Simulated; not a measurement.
## Run report: GaAs, single-point calculation

System: GaAs (slab, 4 atoms in the cell).
Method: DFT PBE+D3(BJ), scalar-relativistic, plane waves, PAW, PAW set soft_1, no spin polarisation.

Figures and captions count atoms from 1; the log counts them from 0 in places.

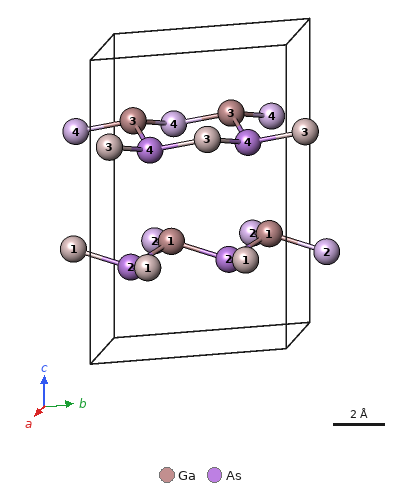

The input geometry (ball-and-stick view of the 1 × 2 repeat of the cell, with the vacuum cut short, seen slightly off an axis; neighbours outside the cell are drawn fainter; atoms are numbered from 1 in the order of the input).

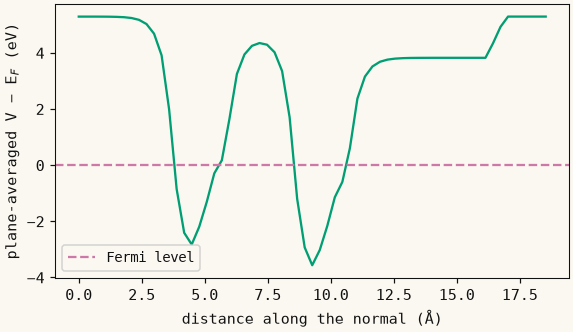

Plane average of the electrostatic potential energy of an electron across the cell, from the Fermi level. The vacuum level lies 3.82 eV above the Fermi level on the upper side and 5.29 eV on the lower.

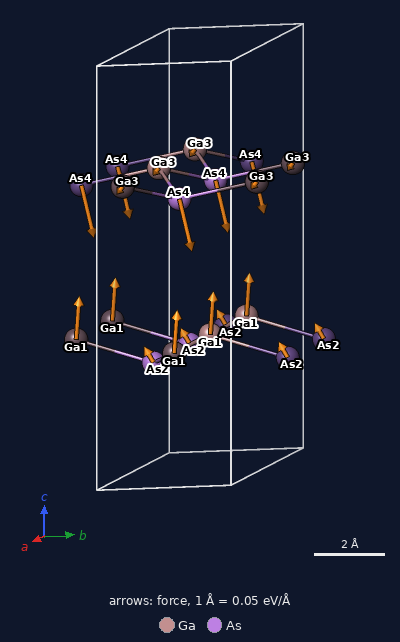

Forces on the atoms as orange arrows (ball-and-stick view of the 2 × 1 repeat of the cell, with the vacuum cut short, seen slightly off an axis; neighbours outside the cell are drawn fainter; atoms are numbered from 1 in the order of the input). The largest act on As4 (0.08 eV/Å); Ga1 (0.07 eV/Å); As2 (0.03 eV/Å). The geometry is not a stationary point of this energy.

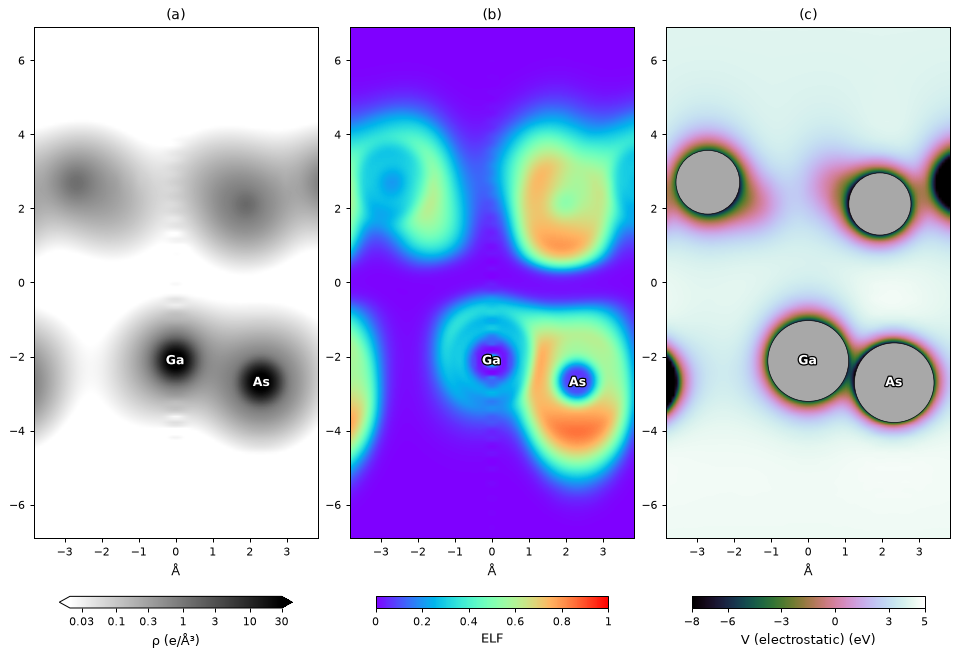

(a) valence charge density (pseudo); (b) ELF; (c) electrostatic potential (local pseudopotential plus Hartree) felt by an electron on the (110) plane of the calculation cell, a cut from vacuum to vacuum. Grey discs, where drawn, cover atomic cores. Ga–As (2.40 Å): the density is about 0.53 e/Å³ at the midpoint; the ELF is about 0.70 at the midpoint. The density dies away to nearly zero in the vacuum. Core electrons are frozen (PAW), so the fields are smoothed inside the atomic spheres.

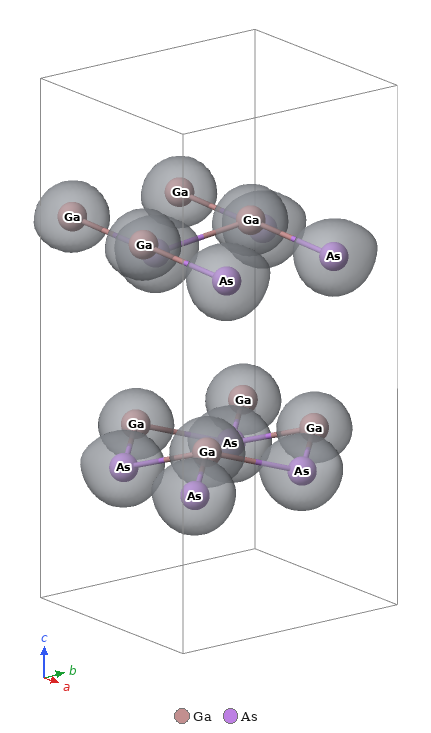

Isosurface of the valence electron density at 0.6 e/Å³ (grey), seen slightly off an axis. Sticks mark near contacts. At this value the density breaks into separate islands; it holds about 75 % of the electrons treated as valence (semicore included). It is pinched off along the Ga–As (2.40 Å) contacts. On the grid the lowest density along these lines, outside the cores, is 0.51 e/Å³ (Ga–As, 2.40 Å).

The input and output of the run follow.

**The input**
```yaml
crystal:
  lattice:
    - [4.0241507487, 0.0, 0.0]
    - [-2.0120753743, 3.485016777, 0.0]
    - [0.0, 0.0, 18.6752064846]
  atoms:
    - { symbol: Ga, position: [0.3333333333, 0.6666666667, 0.2724255417] }
    - { symbol: As, position: [0.6666666667, 0.3333333333, 0.2409611912] }
    - { symbol: Ga, position: [1.1111111111, 1.2222222222, 0.5309288812] }
    - { symbol: As, position: [0.7777777778, 1.5555555556, 0.4994645307] }
basis:
  ecutwfc: 420
kpoints:
  mp_grid: { grid: [9, 9, 1] }
hamiltonian:
  xc: pbe
  pseudopotentials: { kind: paw, paw: { folder: soft_1 } }
  dispersion: d3bj
scf:
  occupations: { method: gaussian, width: 0.05 }
output:
  forces: true
  eigenvalues: true
  write_density: true
  write_potential: true
  elf: true
  volumetric_format: npy
efield:
  axis: 3
  dipole_correction: true
  ramp_width: 0.04
```

Launched with:
```bash
dft run input.yaml --threads 1 --pin off --max-ram 3072MiB --backend cpu --events-out ev --progress --plain --runs-dir out
```

**The program's output**
```
Engine: dft, aarch64-unknown-linux-gnu
Pseudopotentials: kind: paw
Pseudopotential: Ga, paw, valence charge 13, recommended cutoff 420 eV (normal), [file]
Pseudopotential: As, paw, valence charge 15, recommended cutoff 420 eV (normal), [file]
Functional definition: PBE
  parameter kappa = 0.804
  parameter beta = 0.06672455060314922
  exchange = pbe_x(kappa = kappa, mu = beta*pi^2/3)
  correlation = pbe_c(beta = beta)
Crystal: 4 atoms, lattice volume = 261.905 Å³
Basis set: ecut = 420 eV, 5151 PW (Γ), exchange–correlation on 54×54×250 points (8 copies of the dense FFT grid, shifted against one another)
Bands: 34, of which v1, the nominal top of the filled ones, is band 28 counted from 1 (27 counted from 0)
Symmetry: 2 space group operations
Space group: Cm (ITA 8), of the structure as read, at distance tolerance 6.4e-5 Å
k-points: 25 of 81 (time reversal used)
Non-local potential: Ga, projectors of the file, l = 0: 2, l = 1: 2, l = 2: 3, l = 3: 1
Non-local potential: As, projectors of the file, l = 0: 2, l = 1: 2, l = 2: 3, l = 3: 1
PAW form: soft (Blöchl's): semilocal exchange-correlation on the pseudo side does not see the compensation charge
PAW one-centre angular grid: Ga, 590 points (default); XC on 64 Gauss nodes
PAW one-centre angular grid: As, 590 points (default); XC on 64 Gauss nodes
Initial density: superposition of atomic densities (neutral atoms: chi_scale 0, normalization atom)
Initial wavefunctions: pseudopotential atomic-orbital guess
Functional: x = pbe(κ = 0.804, μ = 0.2195149727645171), c = pbe(β = 0.06672455060314922)
SCF iter   1: F=—  HF=-17279.360842 eV  |F-HF|=—  |Δ(HF+E_count)|=         —  Δρ=2.33e-2  dr2=2.27e0  ethr=3.10e-3  p=0.000 e·Å  D=6.13e-6 V/Å  ΔV_dip=-0.00 eV  dr2_dipole=1.84e-1  V_vac-E_F(+/−)=5.91/5.91 eV  ⟨swp⟩=6.5  Hψ=3772  notcnv=0
efield: sawtooth ramp at fractional position 0.8659 (placed from the atoms, in the widest stretch of the axis that holds none; the zero of the levels goes with the place), width 0.0400; the density the first Hamiltonian is built on has a dipole p = 0.000 e·Å; the dipole correction subtracts the counter field D = 6.13e-6 V/Å, which shifts the + side's vacuum level by -0.00 eV against the − side's; the planar-averaged density in the ramp window peaks in size at 5.0e-6 e/Å³
preconditioner: auto → Resta (q_TF=auto, 2.110 Å⁻¹)  ε∞=2.0  [insulator: Δε(μ)=1.150 eV  Ē_g=13.643 eV  σ=0.050 eV  W_gap=1.00  n_scr=54 (ndim 8)  ℏωp=13.8 eV  f_vac=0.523  D(μ)=0.00/eV (n_scr^D=0)  ε∞_Penn≈2.0  vacuum switching on, ρ_ref=1.3e-2 e/Å³]
SCF iter   2: F=—  HF=-17278.894160 eV  |F-HF|=—  |Δ(HF+E_count)|=   4.67e-1  Δρ=1.16e-2  dr2=5.11e-1  ethr=3.10e-3  p=0.205 e·Å  D=1.41e-1 V/Å  ΔV_dip=-2.64 eV  dr2_dipole=1.48e-1  V_vac-E_F(+/−)=3.65/6.29 eV  ⟨swp⟩=3.7  Hψ=1617  notcnv=0  defer=38
preconditioner: auto → LDOS  [insulator: Δε(μ)=0.383 eV  Ē_g=13.923 eV  σ=0.050 eV  W_gap=0.50  n_scr=54 (ndim 8)  ℏωp=13.8 eV  f_vac=0.538  D(μ)=0.56/eV (n_scr^D=2)  ε∞_Penn≈2.0  β→1.0]
SCF iter   3: F=—  HF=-17278.814084 eV  |F-HF|=—  |Δ(HF+E_count)|=   8.01e-2  Δρ=3.59e-3  dr2=8.02e-2  ethr=9.12e-4  p=0.114 e·Å  D=7.91e-2 V/Å  ΔV_dip=-1.48 eV  dr2_dipole=4.43e-3  V_vac-E_F(+/−)=4.02/5.50 eV  ⟨swp⟩=3.4  Hψ=1784  notcnv=0  defer=40
SCF iter   4: F=—  HF=-17278.813804 eV  |F-HF|=—  |Δ(HF+E_count)|=   2.80e-4  Δρ=2.45e-3  dr2=8.98e-2  ethr=1.43e-4  p=0.122 e·Å  D=8.42e-2 V/Å  ΔV_dip=-1.57 eV  dr2_dipole=3.10e-4  V_vac-E_F(+/−)=3.66/5.24 eV  ⟨swp⟩=3.5  Hψ=1699  notcnv=0  defer=40
SCF iter   5: F=—  HF=-17278.798403 eV  |F-HF|=—  |Δ(HF+E_count)|=   1.54e-2  Δρ=1.03e-3  dr2=2.71e-3  ethr=1.43e-4  p=0.116 e·Å  D=8.03e-2 V/Å  ΔV_dip=-1.50 eV  dr2_dipole=1.21e-4  V_vac-E_F(+/−)=3.84/5.34 eV  ⟨swp⟩=2.8  Hψ=1093  notcnv=0  defer=41
SCF iter   6: F=—  HF=-17278.797647 eV  |F-HF|=—  |Δ(HF+E_count)|=   7.56e-4  Δρ=3.04e-4  dr2=3.58e-4  ethr=4.84e-6  p=0.116 e·Å  D=8.00e-2 V/Å  ΔV_dip=-1.49 eV  dr2_dipole=4.31e-5  V_vac-E_F(+/−)=3.82/5.31 eV  ⟨swp⟩=2.0  Hψ=1259  notcnv=0  defer=41
SCF iter   7: F=—  HF=-17278.797607 eV  |F-HF|=—  |Δ(HF+E_count)|=   4.00e-5  Δρ=1.29e-4  dr2=2.99e-5  ethr=6.40e-7  p=0.114 e·Å  D=7.88e-2 V/Å  ΔV_dip=-1.47 eV  dr2_dipole=1.60e-7  V_vac-E_F(+/−)=3.83/5.30 eV  ⟨swp⟩=2.0  Hψ=1459  notcnv=0  defer=41
SCF iter   8: F=—  HF=-17278.797570 eV  |F-HF|=—  |Δ(HF+E_count)|=   3.79e-5  Δρ=1.60e-5  dr2=1.32e-6  ethr=5.33e-8  p=0.114 e·Å  D=7.88e-2 V/Å  ΔV_dip=-1.47 eV  dr2_dipole=4.52e-7  V_vac-E_F(+/−)=3.82/5.30 eV  ⟨swp⟩=2.0  Hψ=1300  notcnv=0  defer=41
SCF iter   9: F=-17278.797570 eV  HF=-17278.797570 eV  |F-HF|=4.36e-8  |Δ(HF+E_count)|=   3.03e-7  Δρ=5.37e-6  dr2=7.81e-8  ethr=1.79e-10  p=0.114 e·Å  D=7.86e-2 V/Å  ΔV_dip=-1.47 eV  dr2_dipole=8.82e-11  V_vac-E_F(+/−)=3.82/5.29 eV  ⟨swp⟩=16.3  Hψ=6986  notcnv=0
SCF 1 converged in 9 iterations: F = -17278.797570 eV  dr2 = 7.81e-8
  greatest PAW one-centre occupation: 0.999 electrons in one spin orbital (limit 2), on the As atom at site 3 (counted from 0), in its partial waves of l = 2
WARN: The output density's exchange-correlation potential varies sharply where the density is thin. Do not read a vacuum level from v_tot or v_xc, or from such a field of the output density. On a cell that repeats whose density bears no net charge and no dipole along the vacuum's axis use v_es (v_loc + v_h of the components); under efield.dipole_correction with no amplitude use v_es + v_field, which holds any external_charges[].barrier, or the levels of the report's work_function block, which leave it out; under a non-zero efield.amplitude the vacuum is tilted and has no level; on a cell that repeats and bears such a dipole with no correction it is tilted too, and efield.dipole_correction with no amplitude gives each side of its ramp a level where efield: is served; in a cell that repeats whose density bears a net charge (total_charge, or a fill off its count) it is curved and has none; of a slab under crystal.periodic whose density bears no net charge use v_es, which has a level on each side, short of where the two are joined; of another it falls or rises all the way out and has none; of a slab beside external_charges read slab_vacuum_level instead, which it has where they leave it neutral. The grid or the basis barely resolves most such structure, and the values can differ between equally converged runs; as a rule a tighter scf.convergence.dr2_threshold does not remove it. Where the density itself ripples (under the LDA too) a higher basis.ecutwfc lessens it. The files hold the spikes' plane waves up to the density's cutoff. Files: v_tot_of_output_density and the like, and their columns of v_z.tsv (output.write_potential); v_xc_of_output_density and the like, and their columns of v_comp_z.tsv (output.write_potential_components). Measured: with its Gaussian average of σ = 0.25 Å subtracted twice, the exchange-correlation potential is over 0.1 eV at 9 of the grid points where the equally averaged density (valence and model cores) is under 1e-3 e/Å³, and 0.148 eV at the most among them, at an averaged density of 3.9e-8 e/Å³. The input density's (outcome.potential() and, of a run that writes arrays, v_tot and v_xc) is over 0.1 eV, so measured, at 1 points of its own thin density, 0.102 eV at the most. See output.write_potential in the manual, Limitations
SCF converged after 9 iterations
Free energy (F): -17278.797570 eV
Harris-Foulkes:  -17278.797570 eV  (|F-HF|=4.36e-8)
Internal energy: -17278.797570 eV  (E = F + TS)
E sigma→0 (E₀):  -17278.797570 eV
Fermi energy:    -0.226654 eV
Dipole field:    D = 0.078644 V/Å  (p = 0.113828 e·Å, saw-weighted, corrected)
Work function:   Φ+ = 3.8247 eV   Φ− = 5.2934 eV
Levels:          The Fermi level and band energies are counted from a zero that moves with the ramp; work functions are not
--- Per-component energies (eV) ---
  E_band       = -1094.087614
  E_kinetic    = 414.976348
  E_local      = -27740.468826  (includes V_loc(G=0)·N_el)
  E_nonlocal   = -975.812466
  E_hartree    = 14246.336422
  E_xc         = -265.429100
  E_vxc        = -256.292271  (∫ρ·V_xc dr)
  E_paw        = -8004.693748  (= ΣΔE_a)
  E_vpaw       = -1029.267423  (= ΣTr[D̂ρ^β])
  E_aug_tail   = -0.000424  (compensation charges beyond the density's cutoff)
  E_efield     = 0.004476  (sawtooth field / dipole correction)
  E_vefield    = 0.101375  (∫n·V_field dr)
  E_ewald      = 5046.953406
  E_disp       = -0.663656  (pairwise vdW)
  E_smearing   = -0.000000  (= −TS)
  E_closure    = -0.000000  (closes the sum)
  Σ components = -17278.797570   (vs F -17278.797570, Δ=0.00e0)
--- Forces (eV/Å), atoms counted from 1 ---
  atom   1  Ga     0.00000000     0.00476987     0.06565751
  atom   2  As    -0.00000000    -0.01500377     0.02469114
  atom   3  Ga    -0.00000000    -0.00900055    -0.01228111
  atom   4  As     0.00000000     0.01923483    -0.07820991
  max |Σ_I F_I| component: 1.42e-4 eV/Å
--- Band table (eV; the first three rows and the last of 25) ---
  k-point 0: bands = ["-35.7224", "-35.7222", "-35.6875", "-35.6872", "-35.6840", "-35.0128", "-35.0127", "-34.9761", "-34.9759", "-34.9721", "-15.6496", "-15.5501", "-15.5500", "-15.4903", "-15.4899", "-14.9473", "-14.8475", "-14.8473", "-14.7872", "-14.7870", "-12.3451", "-11.6340", "-3.7898", "-2.9389", "-1.3045", "-1.3013", "-0.5933", "-0.5933", "0.0196", "0.7260", "2.1534", "3.4527", "3.8531", "3.8545"]
  k-point 1: bands = ["-35.7224", "-35.7221", "-35.6875", "-35.6873", "-35.6839", "-35.0129", "-35.0126", "-34.9761", "-34.9760", "-34.9720", "-15.6459", "-15.5537", "-15.5489", "-15.4916", "-15.4871", "-14.9435", "-14.8512", "-14.8463", "-14.7887", "-14.7840", "-12.2290", "-11.5180", "-3.8481", "-3.0869", "-2.3223", "-1.6272", "-1.5354", "-0.8243", "0.9877", "1.7309", "2.3139", "3.4750", "3.7556", "4.2602"]
  k-point 2: bands = ["-35.7225", "-35.7217", "-35.6875", "-35.6874", "-35.6837", "-35.0130", "-35.0122", "-34.9761", "-34.9761", "-34.9717", "-15.6380", "-15.5619", "-15.5470", "-15.4958", "-15.4782", "-14.9355", "-14.8594", "-14.8444", "-14.7930", "-14.7751", "-11.8961", "-11.1851", "-4.7469", "-4.0476", "-2.7807", "-2.0145", "-1.9384", "-1.3034", "1.3898", "2.1464", "2.3675", "3.2957", "4.1185", "4.8198"]
  k-point 24: bands = ["-35.7223", "-35.7216", "-35.6878", "-35.6873", "-35.6833", "-35.0128", "-35.0120", "-34.9764", "-34.9760", "-34.9713", "-15.6263", "-15.5714", "-15.5473", "-15.5008", "-15.4654", "-14.9236", "-14.8691", "-14.8449", "-14.7979", "-14.7623", "-11.1561", "-10.4456", "-6.4035", "-5.6941", "-3.5233", "-2.8146", "-2.0084", "-1.1729", "1.2711", "2.0177", "3.7769", "4.1903", "4.5118", "5.0422"]
```

**Summary**

| quantity | value |
| --- | --- |
| outcome | converged |
| electrons treated | 56 |
| free energy | −17278.7976 eV |
| work function, top face | 3.82 eV |
| work function, bottom face | 5.29 eV |
| Fermi energy | −0.227 eV |
| gap on the k-point mesh | 0.50 eV |
| work function (upper face) | 3.82 eV |
| largest force (length of the vector) | 0.081 eV/Å |
| hardware | 1 thread of Arm Neoverse V2, 24 GiB of memory available, shared host |
| wall time | 24 s |
| peak memory | 0.49 GiB |

**Remarks**

The program warns: the exchange-correlation potential is rough where the density is thin.
